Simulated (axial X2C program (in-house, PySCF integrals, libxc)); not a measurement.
Run report: WSi⁻, relativistic diatomic calculation

System: WSi⁻, single determinant with Ω = 3/2.
Method: HF, two-component X2C with atomic mean-field Coulomb and Gaunt terms, W dyall-acv3z, Si dyall-av3z (cores contracted) (axial X2C program (in-house, PySCF integrals, libxc)).

### The input
```
{"zs": [74, 14], "q": -1, "bas": ["dyall-acv3z", "dyall-av3z"], "levels": ["PBE0", "HF", "B3LYP"], "cc": true, "r0": 2.53, "thr": -1.0, "nmax": 90, "npts": 10, "nst": 2, "ntry": 6}
```

The line is the task of a batch: nuclear charges, charge, bases, the levels to run, a first guess of the distance and further settings. This report covers HF with spin-orbit coupling. The log is that of the reference distance 2.291 Å.

Hardware: 1 thread of Arm Neoverse V1, 24 GiB of memory available, shared host.

The run was one of a batch that the task file lists, launched with:
```bash
python <driver script> task.json out
```

### Output
```
two-component X2C + atomic mean field  HF
basis functions 256  fitting functions 1275  grid points 5082
iter        total energy     max residual
   1     -16426.547975088     9.95e-01
   2     -16426.603051461     1.84e-02
   3     -16426.611587962     2.07e-02
   4     -16426.616116731     5.51e-03
   5     -16426.620326327     4.84e-03
   6     -16426.624241273     3.81e-03
   7     -16426.625764716     2.44e-03
   8     -16426.626924492     1.64e-03
   9     -16426.627633005     1.22e-03
  10     -16426.627958394     9.39e-04
  11     -16426.628156915     8.68e-04
  12     -16426.628359909     4.64e-04
  13     -16426.628537590     3.11e-04
  14     -16426.628591567     1.89e-04
  15     -16426.628627661     1.35e-04
  16     -16426.628629928     1.22e-04
  17     -16426.628632766     1.10e-04
  18     -16426.628635073     9.52e-05
  19     -16426.628637211     7.51e-05
  20     -16426.628640202     4.51e-05
  21     -16426.628641797     3.08e-05
  22     -16426.628642599     1.91e-05
  23     -16426.628642736     7.24e-06
  24     -16426.628642754     4.91e-06
  25     -16426.628642756     3.56e-06
  26     -16426.628642758     2.23e-06
converged
one-electron -23036.66613054  Coulomb 6729.00935422  exact exchange -344.22412216  xc functional 0.00000000  nuclear repulsion 239.29619839  atomic mean-field constant -14.04394268
correlated 11  virtual 335  natural virtual 90  E(MP2) -0.214539235  MP2 remainder -0.010726722
iter   CCSD correlation   residual
   1     -0.214340189   1.55e-01
   2     -0.223408904   8.88e-02
   3     -0.229639475   5.92e-02
   4     -0.233505663   3.52e-02
   5     -0.234878787   1.55e-02
   6     -0.235161482   7.58e-03
   7     -0.235293112   3.50e-03
   8     -0.235277538   1.56e-03
   9     -0.235283096   7.21e-04
  10     -0.235286979   3.74e-04
  11     -0.235284961   2.08e-04
  12     -0.235286530   1.11e-04
  13     -0.235285890   6.26e-05
  14     -0.235287503   3.27e-05
  15     -0.235288284   1.53e-05
  16     -0.235288758   7.92e-06
  17     -0.235288885   3.84e-06
  18     -0.235288844   2.13e-06
  19     -0.235288833   1.30e-06
(T) -0.016914287345309954  T1 0.1070  D1 0.1911  max T2 0.064
```

### The points of the curve

| R (Å) | E (hartree) | dipole (D; origin at the first atom, positive when the second is positive) | highest filled (eV) | lowest empty (eV) |
| --- | --- | --- | --- | --- |
| 2.154 | −16426.608723 | −6.07 | −2.03 | 2.09 |
| 2.222 | −16426.620268 | −6.23 | −2.08 | 2.09 |
| 2.291 | −16426.628643 | −6.37 | −2.14 | 2.09 |
| 2.371 | −16426.635398 | −6.53 | −2.21 | 2.10 |
| 2.451 | −16426.639732 | −6.69 | −2.29 | 2.10 |

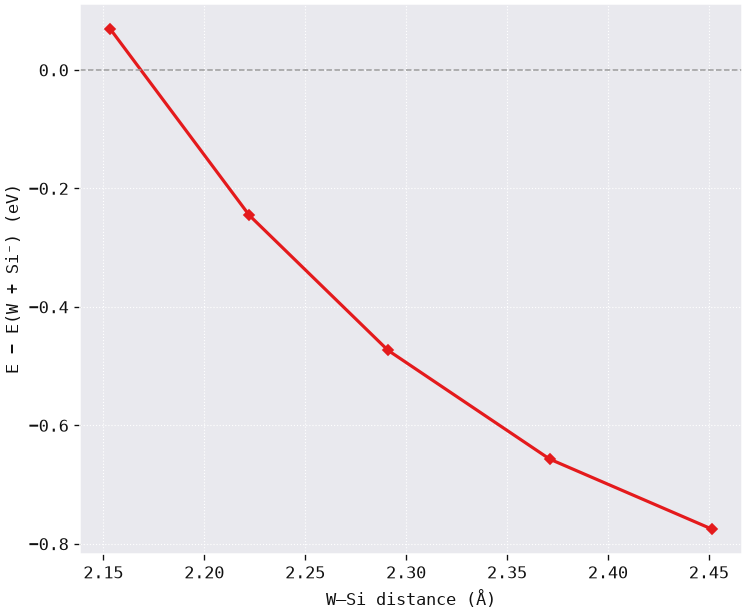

Energy at 5 bond lengths, for one set of occupations held fixed; the line joins the points. The lowest point is at 2.45 Å, the end of the range, so no minimum is bracketed. The lowest point lies 0.78 eV below W + Si⁻.

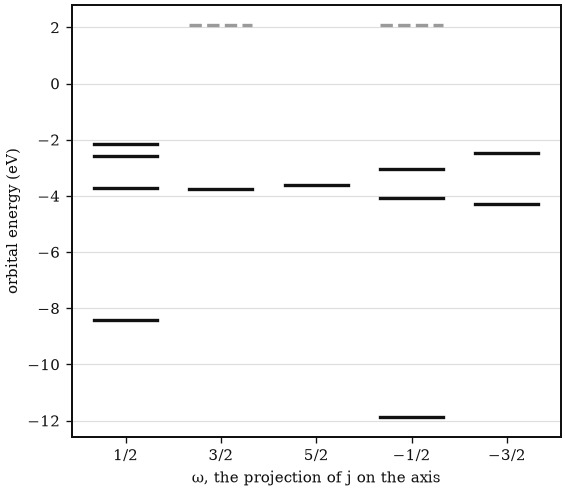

Orbital energies near the frontier at 2.29 Å, filled (solid) and empty (dashed). The highest filled spinor (1/2; 35 % W p, 20 % Si p) lies at −2.14 eV, the lowest empty one (−1/2; 93 % W p, 5 % W s) at 2.09 eV.

### Key numbers

```
 quantity      value
  outcome  converged
wall time       12 s
```

### Remarks

Hartree–Fock lacks correlation, so it usually binds too weakly. To bear in mind: 5 of the 10 points asked for were kept.
